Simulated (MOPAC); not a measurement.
Run report: CH₃BrOSn, frequency calculation (part 1 of 2)

- system: CH₃BrOSn, SMILES C[O][Sn][Br]
- method: MNDO, closed shell (MOPAC 23.2.5)

The geometry was optimised with MNDO.

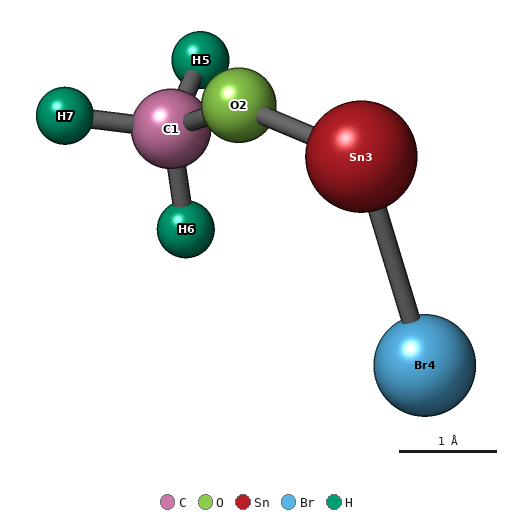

Figure 1. The structure as given in the input (ball-and-stick view, seen at a tilt; atoms are numbered from 1 in the order of the input). Sticks mark near contacts. Bond lengths as drawn: Br–Sn 2.39 Å, C–H 1.12 Å, C–O 1.36 Å and O–Sn 1.89 Å.

Input file (job.mop):
```
MNDO THERMO FORCE SINGLET AUX(PRECISION=6) T=10M THREADS=1
MNDO frequencies
C[O][Sn][Br]
C     -0.564790 +1     0.656617 +1     0.630819 +1
O      0.576152 +1     0.669307 +1    -0.118082 +1
Sn     1.797516 +1    -0.202463 +1    -1.264941 +1
Br     0.843099 +1    -2.387612 +1    -1.457881 +1
H     -1.331084 +1     1.349499 +1     0.195895 +1
H     -1.029172 +1    -0.360751 +1     0.697401 +1
H     -0.350360 +1     0.998684 +1     1.676354 +1
```

Run on 1 thread of Arm Neoverse V1, 24 GiB of memory available, shared host.

Command:
```bash
mopac job.mop
```

What the program printed:
```
MOPAC v23.2.5
MNDO CALCULATION RESULTS

 *  MNDO       - The MNDO Hamiltonian to be used
 *  SINGLET    - SPIN STATE DEFINED AS A SINGLET
 *  FORCE      - FORCE CALCULATION SPECIFIED
 *  THREADS=1  - MULTI-THREADING NOT USED
 *  AUX        - OUTPUT AUXILIARY INFORMATION
 *  THERMO     - THERMODYNAMIC QUANTITIES TO BE CALCULATED
MNDO THERMO FORCE SINGLET AUX(PRECISION=6) T=10M THREADS=1
 MNDO frequencies
 C[O][Sn][Br]
   ATOM   CHEMICAL          X               Y               Z
  NUMBER   SYMBOL      (ANGSTROMS)     (ANGSTROMS)     (ANGSTROMS)

     1       C         -0.56479000  *   0.65661700  *   0.63081900  *
     2       O          0.57615200  *   0.66930700  *  -0.11808200  *
     3      Sn          1.79751600  *  -0.20246300  *  -1.26494100  *
     4      Br          0.84309900  *  -2.38761200  *  -1.45788100  *
     5       H         -1.33108400  *   1.34949900  *   0.19589500  *
     6       H         -1.02917200  *  -0.36075100  *   0.69740100  *
     7       H         -0.35036000  *   0.99868400  *   1.67635400  *

          CARTESIAN COORDINATES

    NO.       ATOM           X           Y           Z

     1         C         -0.5648      0.6566      0.6308
     2         O          0.5762      0.6693     -0.1181
     3        Sn          1.7975     -0.2025     -1.2649
     4        Br          0.8431     -2.3876     -1.4579
     5         H         -1.3311      1.3495      0.1959
     6         H         -1.0292     -0.3608      0.6974
     7         H         -0.3504      0.9987      1.6764

           Empirical Formula: C H3 O Sn Br  =     7 atoms

      MOLECULAR POINT GROUP   :   C1

 SINGLET STATE CALCULATION

      RHF CALCULATION, NO. OF DOUBLY OCCUPIED LEVELS = 12

          HEAT OF FORMATION =     -66.879580 KCALS/MOLE

          CARTESIAN COORDINATE DERIVATIVES

   NUMBER  ATOM         X            Y            Z

     1       C     -0.001021    -0.000155     0.001576
     2       O      0.000296     0.000463     0.006021
     3      Sn     -0.000359    -0.000079     0.012055
     4      Br      0.001465     0.000840    -0.019810
     5       H     -0.000759    -0.015823    -0.006827
     6       H     -0.000944     0.001527     0.016602
     7       H      0.001322     0.013228    -0.009617

 DIPOLE           X         Y         Z       TOTAL
 POINT-CHG.     3.740    -3.092     0.044     4.853
 HYBRID        -2.587     0.299    -0.011     2.604
 SUM            1.153    -2.792     0.033     3.021

          GRADIENT NORM =   0.03777

          MOLECULAR WEIGHT =  229.63

          ROTATIONAL CONSTANTS IN CM(-1)

          A =    0.11027849   B =    0.04849192   C =    0.03390518

           PRINCIPAL MOMENTS OF INERTIA IN UNITS OF 10**(-40)*GRAM-CM**2

          A =      253.8369   B =      577.2663   C =      825.6188

          ORIENTATION OF MOLECULE IN FORCE CALCULATION

    NO.       ATOM         X         Y         Z

     1          C      -2.4425   -1.6013    0.0078
     2          O      -1.0777   -1.6013    0.0078
     3         Sn       0.5645   -0.6684    0.0078
     4         Br      -0.1478    1.6152   -0.0147
     5          H      -2.8380   -2.0212    0.9689
     6          H      -2.8767   -0.5760   -0.1163
     7          H      -2.8338   -2.2368   -0.8283

    FIRST DERIVATIVES WILL BE USED IN THE CALCULATION OF SECOND DERIVATIVES

          ESTIMATED TIME TO COMPLETE CALCULATION =        0.00 SECONDS

    FOR POINT-GROUP C1   THERE ARE   1 UNIQUE SYMMETRY FUNCTIONS.

 STEP:   1 TIME =     0.00 SECS, INTEGRAL =      0.00 TIME LEFT:    600.00
 STEP:   2 TIME =     0.00 SECS, INTEGRAL =      0.00 TIME LEFT:    600.00
 STEP:   3 TIME =     0.00 SECS, INTEGRAL =      0.01 TIME LEFT:    599.99
 STEP:   4 TIME =     0.00 SECS, INTEGRAL =      0.01 TIME LEFT:    599.99
 STEP:   5 TIME =     0.00 SECS, INTEGRAL =      0.01 TIME LEFT:    599.99
 STEP:   6 TIME =     0.00 SECS, INTEGRAL =      0.02 TIME LEFT:    599.98
 STEP:   7 TIME =     0.00 SECS, INTEGRAL =      0.02 TIME LEFT:    599.98
 STEP:   8 TIME =     0.00 SECS, INTEGRAL =      0.02 TIME LEFT:    599.98
 STEP:   9 TIME =     0.00 SECS, INTEGRAL =      0.02 TIME LEFT:    599.98
 STEP:  10 TIME =     0.00 SECS, INTEGRAL =      0.03 TIME LEFT:    599.97
 STEP:  11 TIME =     0.00 SECS, INTEGRAL =      0.03 TIME LEFT:    599.97
 STEP:  12 TIME =     0.00 SECS, INTEGRAL =      0.04 TIME LEFT:    599.96
 STEP:  13 TIME =     0.00 SECS, INTEGRAL =      0.04 TIME LEFT:    599.96
 STEP:  14 TIME =     0.00 SECS, INTEGRAL =      0.04 TIME LEFT:    599.96
 STEP:  15 TIME =     0.00 SECS, INTEGRAL =      0.04 TIME LEFT:    599.96
 STEP:  16 TIME =     0.00 SECS, INTEGRAL =      0.04 TIME LEFT:    599.96
 STEP:  17 TIME =     0.00 SECS, INTEGRAL =      0.05 TIME LEFT:    599.95
 STEP:  18 TIME =     0.00 SECS, INTEGRAL =      0.05 TIME LEFT:    599.95
 STEP:  19 TIME =     0.00 SECS, INTEGRAL =      0.05 TIME LEFT:    599.95
 STEP:  20 TIME =     0.00 SECS, INTEGRAL =      0.05 TIME LEFT:    599.95
 STEP:  21 TIME =     0.00 SECS, INTEGRAL =      0.05 TIME LEFT:    599.95

(To convert to Hartree/Bohr^2, multiply by (10^(-21) x N x a0^2)/(4.184 x 627.51) =  0.0642)

           FORCE MATRIX IN MILLIDYNES/ANGSTROM

                  C  1       O  2      Sn  3      Br  4       H  5       H  6
 ------------------------------------------------------------------------------
     C    1  16.945756
     O    2   7.903059  13.645237
    Sn    3   0.663685   4.067666   5.290472
    Br    4   0.092797   0.291041   2.084041   2.197817
     H    5   4.860196   1.077188   0.029988   0.010639   5.893408
     H    6   4.870521   1.038040   0.060614   0.016713   0.567928   5.898674
     H    7   4.867756   1.074152   0.025387   0.010320   0.568773   0.567259

                  H  7
 ------------------
     H    7   5.899352

          HEAT OF FORMATION =     -66.879580 KCALS/MOLE

          ZERO POINT ENERGY      27.738 KCAL/MOL

           NORMAL COORDINATE ANALYSIS (Total motion = 1 Angstrom)

   Root No.       1         2         3         4         5         6         7         8

                 1 A       2 A       3 A       4 A       5 A       6 A       7 A       8 A

                  40.4      84.3     127.6     202.8     276.5     572.1    1256.5    1257.7

           1   -0.0006    0.0008   -0.0009   -0.0680   -0.0331    0.1785    0.0043   -0.0018
           2   -0.0133    0.1772   -0.0002   -0.0613   -0.0230    0.0357   -0.0690    0.0308
           3   -0.0009   -0.0012   -0.0904    0.0013    0.0005   -0.0000    0.0318    0.0702
           4   -0.0008    0.0031   -0.0009   -0.0740   -0.0287    0.1389   -0.0025    0.0011
           5    0.0004    0.0215    0.0031    0.2222    0.0129    0.1330    0.0335   -0.0147
           6    0.0134    0.0013    0.1883   -0.0045   -0.0012   -0.0001   -0.0147   -0.0324
           7   -0.0018    0.0283    0.0005    0.0279    0.1026   -0.0419   -0.0001    0.0000
           8    0.0005   -0.0075   -0.0002   -0.0048   -0.3029   -0.0201   -0.0001    0.0000
           9    0.0015    0.0006   -0.0171    0.0003    0.0031   -0.0000   -0.0000   -0.0000
          10    0.0030   -0.0427   -0.0004   -0.0139   -0.1408    0.0003   -0.0001    0.0000
          11    0.0019   -0.0282   -0.0002   -0.0227    0.4521   -0.0023   -0.0001    0.0000
          12   -0.0046   -0.0008    0.0078    0.0002   -0.0044    0.0000   -0.0000   -0.0001
          13    0.0001   -0.0462   -0.1933    0.0230   -0.0123    0.2253   -0.3054   -0.2773
          14   -0.3131    0.1629    0.0333   -0.1364   -0.0336    0.0037    0.0901   -0.0544
          15   -0.1317   -0.0271   -0.1564    0.0071    0.0035    0.0064   -0.0484   -0.1018
          16   -0.0105    0.1134    0.0216   -0.2773   -0.0469    0.1102    0.4025   -0.1236
          17    0.0205    0.2320   -0.0060   -0.1513   -0.0324    0.0076    0.1153   -0.0506
          18    0.3131    0.0611   -0.2174   -0.0072   -0.0031   -0.0010   -0.0505   -0.1108
          19    0.0091   -0.0695    0.1690    0.0601   -0.0099    0.2410   -0.0927    0.3991
          20    0.2399    0.2721   -0.0309   -0.1532   -0.0404    0.0019    0.0998   -0.0321
          21   -0.1982   -0.0402   -0.1481    0.0094    0.0034   -0.0049   -0.0443   -0.1041

   Root No.       9        10        11        12        13        14        15

                 9 A      10 A      11 A      12 A      13 A      14 A      15 A

                1415.6    1416.1    1525.3    1578.8    3188.4    3189.6    3271.2

           1    0.0003    0.0001   -0.0320    0.1715   -0.0003    0.0016    0.0228
           2   -0.0397    0.0181   -0.0015    0.0029    0.0143   -0.0514    0.0006
           3   -0.0165   -0.0381    0.0001    0.0001   -0.0480   -0.0154    0.0004
           4   -0.0013    0.0007    0.0897   -0.0997    0.0002   -0.0004    0.0048
           5   -0.0008    0.0003    0.0090   -0.0071    0.0005   -0.0016    0.0002
           6   -0.0008   -0.0015   -0.0000    0.0000   -0.0014   -0.0004    0.0000
           7    0.0001   -0.0000   -0.0019    0.0015   -0.0000    0.0000   -0.0001
           8   -0.0000    0.0000   -0.0010    0.0006   -0.0000   -0.0000   -0.0000
           9   -0.0000   -0.0000    0.0000    0.0000   -0.0000   -0.0000   -0.0000
          10   -0.0000    0.0000    0.0001   -0.0001    0.0000   -0.0000   -0.0000
          11    0.0000   -0.0000   -0.0001    0.0003   -0.0000    0.0000    0.0000
          12    0.0000    0.0000    0.0000   -0.0000    0.0000    0.0000    0.0000
          13   -0.0116   -0.1674   -0.2747   -0.2078   -0.1804    0.0224   -0.1096
          14    0.3956    0.0207    0.0443    0.0441   -0.1801   -0.0038   -0.1203
          15    0.1688   -0.0794   -0.0886   -0.1083    0.4039   -0.0593    0.2760
          16   -0.1220    0.0739   -0.2707   -0.2125    0.0766   -0.1919   -0.1214
          17   -0.0404    0.0848   -0.1047   -0.1314   -0.1724    0.4248    0.2990
          18    0.2262    0.3635    0.0123    0.0143   -0.0030   -0.0624   -0.0360
          19    0.1408    0.0873   -0.2759   -0.2078    0.1050    0.1541   -0.1109
          20    0.1285   -0.3247    0.0638    0.0691    0.1746    0.2175   -0.1862
          21   -0.1838    0.1960    0.0750    0.0930    0.1951    0.3124   -0.2450

           MASS-WEIGHTED COORDINATE ANALYSIS (NORMAL COORDINATES)

   Root No.       1         2         3         4         5         6         7         8

                 1 A       2 A       3 A       4 A       5 A       6 A       7 A       8 A

                  40.4      84.3     127.6     202.8     276.5     572.1    1256.5    1257.7

           1   -0.0037    0.0028   -0.0032   -0.2086   -0.0209    0.5289    0.0239   -0.0101
           2   -0.0810    0.6558   -0.0007   -0.1880   -0.0145    0.1057   -0.3805    0.1719
           3   -0.0054   -0.0046   -0.3361    0.0039    0.0003   -0.0000    0.1752    0.3921
           4   -0.0057    0.0131   -0.0038   -0.2620   -0.0209    0.4749   -0.0161    0.0074
           5    0.0029    0.0920    0.0133    0.7864    0.0094    0.4548    0.2129   -0.0951
           6    0.0943    0.0055    0.8082   -0.0159   -0.0009   -0.0005   -0.0935   -0.2091
           7   -0.0348    0.3286    0.0058    0.2685    0.2038   -0.3900   -0.0010    0.0003
           8    0.0091   -0.0873   -0.0028   -0.0458   -0.6014   -0.1874   -0.0010    0.0002
           9    0.0296    0.0065   -0.1997    0.0028    0.0061   -0.0000   -0.0000   -0.0001
          10    0.0466   -0.4072   -0.0038   -0.1098   -0.2295    0.0021   -0.0016    0.0006
          11    0.0295   -0.2694   -0.0018   -0.1792    0.7366   -0.0174   -0.0012    0.0005
          12   -0.0729   -0.0079    0.0752    0.0013   -0.0072    0.0002   -0.0004   -0.0008
          13    0.0001   -0.0496   -0.2082    0.0204   -0.0022    0.1934   -0.4874   -0.4489
          14   -0.5542    0.1747    0.0359   -0.1211   -0.0062    0.0032    0.1439   -0.0880
          15   -0.2332   -0.0290   -0.1685    0.0063    0.0006    0.0055   -0.0773   -0.1648
          16   -0.0186    0.1216    0.0233   -0.2464   -0.0086    0.0946    0.6425   -0.2001
          17    0.0363    0.2487   -0.0064   -0.1344   -0.0059    0.0065    0.1840   -0.0820
          18    0.5542    0.0655   -0.2341   -0.0064   -0.0006   -0.0009   -0.0806   -0.1793
          19    0.0161   -0.0744    0.1821    0.0534   -0.0018    0.2069   -0.1479    0.6460
          20    0.4247    0.2916   -0.0333   -0.1361   -0.0074    0.0016    0.1593   -0.0520
          21   -0.3508   -0.0431   -0.1595    0.0083    0.0006   -0.0042   -0.0707   -0.1685

   Root No.       9        10        11        12        13        14        15

                 9 A      10 A      11 A      12 A      13 A      14 A      15 A

                1415.6    1416.1    1525.3    1578.8    3188.4    3189.6    3271.2

           1    0.0019    0.0005   -0.1754    0.7150   -0.0017    0.0084    0.1390
           2   -0.2332    0.1052   -0.0085    0.0120    0.0810   -0.2713    0.0038
           3   -0.0972   -0.2217    0.0008    0.0002   -0.2712   -0.0810    0.0025
           4   -0.0086    0.0045    0.5668   -0.4797    0.0013   -0.0023    0.0340
           5   -0.0051    0.0020    0.0568   -0.0343    0.0029   -0.0096    0.0015
           6   -0.0056   -0.0099   -0.0002    0.0001   -0.0092   -0.0027    0.0001
           7    0.0016   -0.0009   -0.0330    0.0198   -0.0002    0.0005   -0.0011
           8   -0.0001    0.0000   -0.0173    0.0079   -0.0000   -0.0001   -0.0007
           9   -0.0002   -0.0005    0.0000    0.0000   -0.0003   -0.0001   -0.0000
          10   -0.0002    0.0000    0.0010   -0.0015    0.0001   -0.0002   -0.0001
          11    0.0004   -0.0002   -0.0016    0.0035   -0.0000    0.0001    0.0002
          12    0.0001    0.0001    0.0000   -0.0000    0.0001    0.0000    0.0000
          13   -0.0198   -0.2821   -0.4359   -0.2510   -0.2952    0.0343   -0.1933
          14    0.6735    0.0349    0.0702    0.0532   -0.2948   -0.0057   -0.2120
          15    0.2873   -0.1338   -0.1406   -0.1308    0.6612   -0.0907    0.4866
          16   -0.2078    0.1246   -0.4295   -0.2567    0.1254   -0.2933   -0.2140
          17   -0.0687    0.1428   -0.1661   -0.1587   -0.2822    0.6491    0.5273
          18    0.3851    0.6124    0.0195    0.0173   -0.0049   -0.0953   -0.0634
          19    0.2397    0.1471   -0.4378   -0.2510    0.1719    0.2355   -0.1956
          20    0.2188   -0.5470    0.1013    0.0834    0.2858    0.3323   -0.3283
          21   -0.3130    0.3303    0.1190    0.1123    0.3194    0.4774   -0.4320

          DESCRIPTION OF VIBRATIONS

 VIBRATION          1    1A          ATOM PAIR     ENERGY CONTRIBUTION    RADIAL
 FREQUENCY            40.40         C 1 -- H 5         +33.8% (999.0%)      0.1%
 TRANSITION DIPOLE   0.0203         C 1 -- H 7         +33.0% (999.0%)      0.3%
 TRAVEL (Ang.)       0.0000         C 1 -- H 6         +31.6% (999.0%)      0.8%
 REDUCED MASS        0.3287         C 1 -- O 2          +0.8% (237.3%)      0.0%
 EFFECTIVE MASS     38.6353
 FORCE CONSTANT      0.0003

 VIBRATION          2    2A          ATOM PAIR     ENERGY CONTRIBUTION    RADIAL
 FREQUENCY            84.26         C 1 -- Sn3         +23.3% (863.6%)      1.3%
 TRANSITION DIPOLE   0.2696         C 1 -- O 2         +22.8% (854.4%)      0.0%
 TRAVEL (Ang.)       0.3092         C 1 -- H 5         +20.0% (799.3%)     13.5%
 REDUCED MASS        8.3690         C 1 -- H 7         +18.9% (776.8%)     49.1%
 EFFECTIVE MASS    499.0900         C 1 -- H 6         +14.5% (679.8%)     98.4%
 FORCE CONSTANT      0.0350

 VIBRATION          3    3A          ATOM PAIR     ENERGY CONTRIBUTION    RADIAL
 FREQUENCY           127.60         C 1 -- O 2         +29.5% (406.8%)      0.0%
 TRANSITION DIPOLE   0.5491         C 1 -- H 5         +16.7% (305.8%)     57.3%
 TRAVEL (Ang.)       0.2712         C 1 -- H 7         +16.0% (299.6%)     47.6%
 REDUCED MASS        7.1859         C 1 -- H 6         +15.8% (297.4%)      6.4%
 EFFECTIVE MASS    125.7899         C 1 -- Sn3         +15.2% (292.0%)      0.3%
 FORCE CONSTANT      0.0689

 VIBRATION          4    4A          ATOM PAIR     ENERGY CONTRIBUTION    RADIAL
 FREQUENCY           202.79         C 1 -- O 2         +22.1% (215.8%)      0.3%
 TRANSITION DIPOLE   0.6713         C 1 -- H 6         +20.3% (206.8%)     95.4%
 TRAVEL (Ang.)       0.1984         O 2 -- Sn3         +16.6% (186.9%)      0.3%
 REDUCED MASS        8.4509         C 1 -- Sn3         +14.3% (173.4%)    100.0%
 EFFECTIVE MASS     53.9820         C 1 -- H 7         +13.5% (168.4%)     21.6%
 FORCE CONSTANT      0.2048         C 1 -- H 5         +12.8% (164.1%)     18.9%

 VIBRATION          5    5A          ATOM PAIR     ENERGY CONTRIBUTION    RADIAL
 FREQUENCY           276.47         Sn3 -- Br4         +71.1% (100.0%)    100.0%
 TRANSITION DIPOLE   4.0254         C 1 -- Sn3         +13.1% ( 43.0%)      0.4%
 TRAVEL (Ang.)       0.0716         O 2 -- Sn3         +12.6% ( 42.1%)      2.7%
 REDUCED MASS       47.6228         C 1 -- H 6          +0.9% ( 11.1%)      4.5%
 EFFECTIVE MASS     94.6589
 FORCE CONSTANT      2.1447
```

The MOPAC run behind this (7 atoms in its input) took 0.08 s (wall time) on one thread of Arm Neoverse V1. The machine was shared with other jobs, which can slow a run.
